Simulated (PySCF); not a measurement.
# C2H7BO (SMILES BCCO) at 6 levels

We compute a comparison of 6 runs (HF/STO-3G, HF/3-21G, B3LYP/6-31G, SVWN5/def2-SVP, B2PLYP/aug-cc-pVDZ, CCSD(T)/6-311+G**) of C2H7BO. The job is set up through a Python script.

The calculation is run with PySCF 2.14.0.

### 1 Starting point

C2H7BO has 11 atoms, charge 0, and is taken as a singlet. SMILES: `BCCO`. Geometry: relaxed at PBE0-D4/def2-TZVP. This is one conformer, not always the lowest.

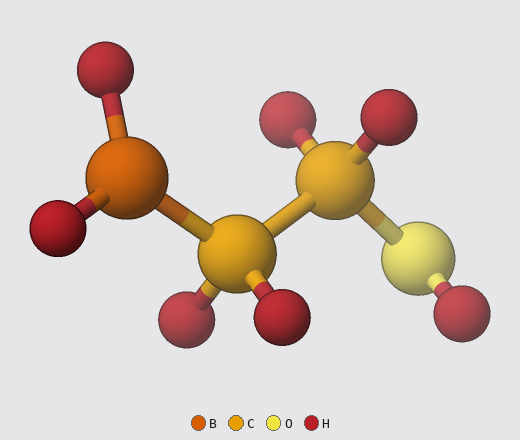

The structure, seen from a chosen angle (boron orange, carbon amber, oxygen yellow, hydrogen red).

### 2 Energy and gradient at HF/STO-3G (run 1)

The input, input.py:

```python
from pyscf import gto

mol = gto.Mole()
mol.atom = '''
B   -0.067100   1.412300  -0.961500
C   -0.483700   0.136000  -0.186600
C    0.605900  -0.653100   0.511100
O    0.179500  -1.915000   0.983600
H    1.081700   1.643200  -1.217100
H   -0.904400   2.167300  -1.364600
H   -0.932400  -0.494600  -0.978100
H   -1.326500   0.341600   0.487500
H    1.033400  -0.057000   1.329800
H    1.419700  -0.860500  -0.187500
H   -0.540700  -1.777200   1.604000
'''
mol.verbose = 4
mol.basis = 'sto-3g'
mol.charge = 0
mol.max_memory = 1860
mol.build()

mf = mol.RHF()
mf.conv_tol = 1e-10
mf.kernel()
if not mf.converged:
    mf = mf.newton().run(mf.mo_coeff, mf.mo_occ)

e_final = mf.e_tot
print('E = %.10f Eh' % e_final)
grad = mf.nuc_grad_method().kernel()
mf.analyze()
```

The run is started by

```console
OMP_NUM_THREADS=1 python input.py
```

The log of the run:

```text
PySCF version 2.14.0

[... 79 lines left out ...]
One-electron Energy =                 -468.531388454731939
[... 7 lines left out ...]
MO #3   energy= -11.0190590458569  occ= 2
[... 5 lines left out ...]
MO #9   energy= -0.624101706602299 occ= 2
[... 5 lines left out ...]
MO #15  energy= -0.38886384417696  occ= 2
[... 5 lines left out ...]
MO #21  energy= 0.68912584910462   occ= 0
[... 5 lines left out ...]
MO #27  energy= 0.85787949170286   occ= 0
[... 41 lines left out ...]
Dipole moment(X, Y, Z, Debye): -0.85194,  1.03819,  0.41654
```

It took 1.1 s on 1 thread of Arm Neoverse V2, shared host; peak memory 0.12 GiB.

### 3 Energy and forces at HF/3-21G (run 2)

The input, job.py:

```python
# BCCO
import pyscf.grad
from pyscf import gto

molecule = gto.Mole()
molecule.atom = '''
B       -0.067100       1.412300      -0.961500
C       -0.483700       0.136000      -0.186600
C        0.605900      -0.653100       0.511100
O        0.179500      -1.915000       0.983600
H        1.081700       1.643200      -1.217100
H       -0.904400       2.167300      -1.364600
H       -0.932400      -0.494600      -0.978100
H       -1.326500       0.341600       0.487500
H        1.033400      -0.057000       1.329800
H        1.419700      -0.860500      -0.187500
H       -0.540700      -1.777200       1.604000
'''
molecule.basis = '3-21g'
molecule.spin = 0
molecule.verbose = 4
molecule.max_memory = 1860
molecule.build()

myscf = molecule.RHF()
myscf.conv_tol = 1e-10
myscf.kernel()
if not myscf.converged:
    myscf = myscf.newton().run(myscf.mo_coeff, myscf.mo_occ)

e_tot = myscf.e_tot
print('Final energy', e_tot)
grad = myscf.Gradients().kernel()
myscf.analyze()
```

The run is started by

```console
OMP_NUM_THREADS=1 python job.py
```

The log of the run:

```text
PySCF version 2.14.0

[... 84 lines left out ...]
DFT Exchange-Correlation Energy =      -24.937836739315287
[... 11 lines left out ...]
MO #10  energy= -0.619435563417101 occ= 2
[... 9 lines left out ...]
MO #20  energy= 0.309884180486649  occ= 0
[... 9 lines left out ...]
MO #30  energy= 0.704427412272226  occ= 0
[... 9 lines left out ...]
MO #40  energy= 1.33863872202868   occ= 0
[... 9 lines left out ...]
MO #50  energy= 3.43175567307111   occ= 0
[... 64 lines left out ...]
Dipole moment(X, Y, Z, Debye): -1.05779,  1.44161,  0.54936
```

It took 1.2 s on 1 thread of Arm Neoverse V2, shared host; peak memory 0.12 GiB.

### 4 Energy and forces at B3LYP/6-31G (run 3)

The input, input.py:

```python
# BCCO
from pyscf import gto, dft

system = gto.Mole()
system.atom = [
    ('B', (-0.067100, 1.412300, -0.961500)),
    ('C', (-0.483700, 0.136000, -0.186600)),
    ('C', (0.605900, -0.653100, 0.511100)),
    ('O', (0.179500, -1.915000, 0.983600)),
    ('H', (1.081700, 1.643200, -1.217100)),
    ('H', (-0.904400, 2.167300, -1.364600)),
    ('H', (-0.932400, -0.494600, -0.978100)),
    ('H', (-1.326500, 0.341600, 0.487500)),
    ('H', (1.033400, -0.057000, 1.329800)),
    ('H', (1.419700, -0.860500, -0.187500)),
    ('H', (-0.540700, -1.777200, 1.604000)),
]
system.max_memory = 1860
system.basis = '6-31g'
system.verbose = 3
system.build()

myscf = dft.RKS(system)
myscf.xc = 'b3lyp'
myscf.conv_tol = 1e-10
myscf.grids.level = 5
myscf.kernel()
if not myscf.converged:
    myscf = myscf.newton().run(myscf.mo_coeff, myscf.mo_occ)

e_tot = myscf.e_tot
print('E(%s) = %.9f' % ('B3LYP', e_tot))
grad = myscf.nuc_grad_method().kernel()
myscf.analyze()
```

The run is started by

```console
OMP_NUM_THREADS=1 python input.py
```

The log of the run:

```text
converged SCF energy = -180.411054151746
[... 14 lines left out ...]
MO #5   energy= -1.02993789659909  occ= 2
[... 8 lines left out ...]
MO #14  energy= -0.329599585101447 occ= 2
[... 8 lines left out ...]
MO #23  energy= 0.187439103307026  occ= 0
[... 8 lines left out ...]
MO #32  energy= 0.582501125251838  occ= 0
[... 8 lines left out ...]
MO #41  energy= 0.938572621797364  occ= 0
[... 8 lines left out ...]
MO #50  energy= 1.81070604445798   occ= 0
[... 12 lines left out ...]
Dipole moment(X, Y, Z, Debye): -1.13406,  1.23462,  0.62544
```

Wall time 14 s (1 thread of Arm Neoverse V2, shared host); peak memory 0.53 GiB.

Runs 4 to 5 aren't shown in full; the table further down has their settings and results.

### 5 A single-point energy at CCSD(T)/6-311+G(d,p) (run 6)

The input, run.py:

```python
from pyscf import gto, scf, cc

molecule = gto.Mole()
molecule.atom = '''
B     -0.126801     2.668860    -1.816972
C     -0.914061     0.257003    -0.352623
C      1.144985    -1.234180     0.965839
O      0.339206    -3.618826     1.858735
H      2.044117     3.105198    -2.299986
H     -1.709068     4.095603    -2.578720
H     -1.761981    -0.934659    -1.848341
H     -2.506722     0.645530     0.921241
H      1.952843    -0.107714     2.512958
H      2.682844    -1.626109    -0.354324
H     -1.021775    -3.358421     3.031121
'''
molecule.unit = 'bohr'
molecule.basis = '6-311+g**'
molecule.max_memory = 1860
molecule.verbose = 4
molecule.spin = 0
molecule.build()

calc0 = scf.RHF(molecule)
calc0.conv_tol = 1e-10
calc0.kernel()
if not calc0.converged:
    calc0 = calc0.newton().run(calc0.mo_coeff, calc0.mo_occ)

mycc = cc.CCSD(calc0, frozen=4)
mycc.kernel()
e_t = mycc.ccsd_t()
e_tot = mycc.e_tot + e_t
print('E(%s) = %.9f' % ('CCSD(T)', e_tot))
dip = calc0.dip_moment()
pop, q = calc0.mulliken_pop()
```

The run is started by

```console
OMP_NUM_THREADS=1 python run.py
```

The log of the run:

```text
PySCF version 2.14.0

[... 65 lines left out ...]
converged SCF energy = -179.378675580363
[... 12 lines left out ...]
Init t2, MP2 energy = -179.974894118356  E_corr(MP2) -0.596218537992468
[... 11 lines left out ...]
CCSD converged
[... 3 lines left out ...]
Dipole moment(X, Y, Z, Debye): -0.95603,  1.41671,  0.52143
[... 142 lines left out ...]
charge of   10H =      0.24230
```

It took 2.9 min on 1 thread of Arm Neoverse V2, shared host; peak memory 2.1 GiB.

### 6 Overview of the runs

| run | level | integration grid | task | energy (Eh) | dipole moment (D) of the reference | HOMO energy (eV) | LUMO energy (eV) | wall time |
| --- | --- | --- | --- | --- | --- | --- | --- | --- |
| 1 | HF/STO-3G | – | gradient | -177.067577 | 1.41 | -9.37 | 6.81 | 1.1 s |
| 2 | HF/3-21G | – | gradient | -178.322442 | 1.87 | -11.48 | 2.59 | 1.2 s |
| 3 | B3LYP/6-31G | 5 | gradient | -180.411054 | 1.79 | -7.14 | -1.34 | 14 s |
| 4 | SVWN5/def2-SVP | 5 | gradient | -178.724875 | 1.45 | -5.93 | -2.64 | 19 s |
| 5 | B2PLYP/aug-cc-pVDZ | 5 | energy | -180.296665 | 1.55 | -9.40 | -0.24 | 44 s |
| 6 | CCSD(T)/6-311+G** | – | energy | -180.040055 | 1.79 | -11.91 | 1.32 | 2.9 min |

### 7 Results

| quantity | value |
| --- | --- |
| run 6: total energy | -180.04006 Eh |
| run 6: dipole moment (Hartree–Fock density) | 1.79 D |
| run 6: HOMO energy (Hartree–Fock orbitals) | -11.91 eV |
| run 6: LUMO energy (Hartree–Fock orbitals) | 1.32 eV |
| run 6: HOMO–LUMO gap (Hartree–Fock orbitals) | 13.23 eV |
| run 6: correlation energy (4 core orbitals frozen) | -661.4 mEh |
| run 6: (T) correction | -19.91 mEh |
| run 6: T1 diagnostic | 0.010 |

What this shows: Over runs 1, 2, 3, 4, 5 the dipole moment (its size) runs from 1.41 D (HF/STO-3G) to 1.87 D (HF/3-21G). Over runs 1, 2, 3, 4, 5 the HOMO–LUMO gap runs from 3.29 eV (SVWN5/def2-SVP) to 16.18 eV (HF/STO-3G). The two ends differ in method and basis. Totals of different functionals can't be ranked against each other. In run 1 the basis is minimal, so the values are rough. All runs together took 4.2 min, the longest 2.9 min.
